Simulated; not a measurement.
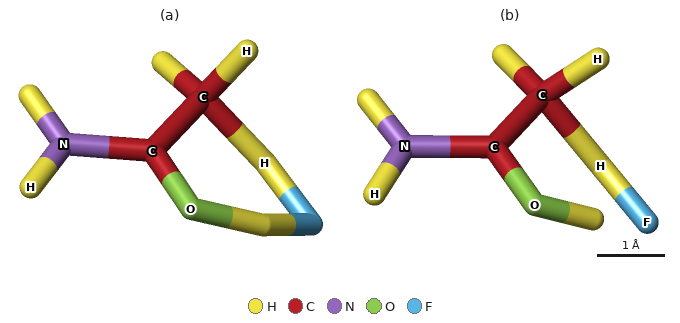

The structure of C₂H₆FNO (coarse preliminary run) before (left) and after (right) a saddle-point search, at one scale.

The picture is a stick view, seen at a tilt.

The reaction that was planned forms O5–H6, H1–F7 and breaks H1–C2, H6–F7 (atoms numbered from 1 in input order).

The calculation used an electronic-structure code, RKS PBE0-D4/def2-SVP.

Input
```yaml
crystal:
  periodic: [false, false, false]
  atoms:
    - {symbol: H, position_ang: [0.351243, 0.182406, 1.601204]}
    - {symbol: C, position_ang: [0.550957, -0.690474, 0.537125]}
    - {symbol: C, position_ang: [-0.120635, 0.127381, -0.464327]}
    - {symbol: N, position_ang: [-0.841428, -0.408633, -1.453246]}
    - {symbol: O, position_ang: [-0.084699, 1.395182, -0.385439]}
    - {symbol: H, position_ang: [0.175990, 1.603895, 0.843921]}
    - {symbol: F, position_ang: [0.292888, 1.324817, 2.008299]}
    - {symbol: H, position_ang: [1.642238, -0.583399, 0.436460]}
    - {symbol: H, position_ang: [0.252454, -1.745433, 0.553774]}
    - {symbol: H, position_ang: [-1.374969, 0.198992, -2.062244]}
    - {symbol: H, position_ang: [-0.844039, -1.404734, -1.615526]}
basis:
  gaussian: {orbitals: def2-SVP}
hamiltonian: {xc: pbe0, dispersion: d4}
saddle:
  f_tol: 0.04
  max_steps: 70
  order_check: false
  mode_guess:
    - [-0.1917, 1.5685, 1.1004]
    - [0.1436, -0.6277, -0.7651]
    - [0.0000, 0.0000, 0.0000]
    - [0.0000, 0.0000, 0.0000]
    - [0.2046, 0.1638, 0.9650]
    - [-0.3018, 0.0681, -1.9329]
    - [0.1452, -1.1729, 0.6326]
    - [0.0000, 0.0000, 0.0000]
    - [0.0000, 0.0000, 0.0000]
    - [0.0000, 0.0000, 0.0000]
    - [0.0000, 0.0000, 0.0000]
```

### Summarise the run.

The search converged after 14 steps with a largest force component of 0.0016 eV/Å and a curvature of −7.09 eV/Å² along the mode that it followed. The largest move after the best rigid fit is that of H6, 0.24 Å. Largest moves by element: H 0.24 Å, F 0.09 Å, O 0.08 Å, C 0.06 Å, N 0.04 Å. Some distances before and after: O5–H6 1.274 → 1.037 Å, H6–F7 1.203 → 1.435 Å, H1–F7 1.214 → 1.153 Å, C2–C3 1.457 → 1.418 Å. Among the angles between lasting bonds that change: C3–C2–H8 109.8° → 113.2°, H8–C2–H9 111.4° → 113.8°, N4–C3–O5 117.5° → 115.2°. The run took about 2.9 core-minutes on a shared host.
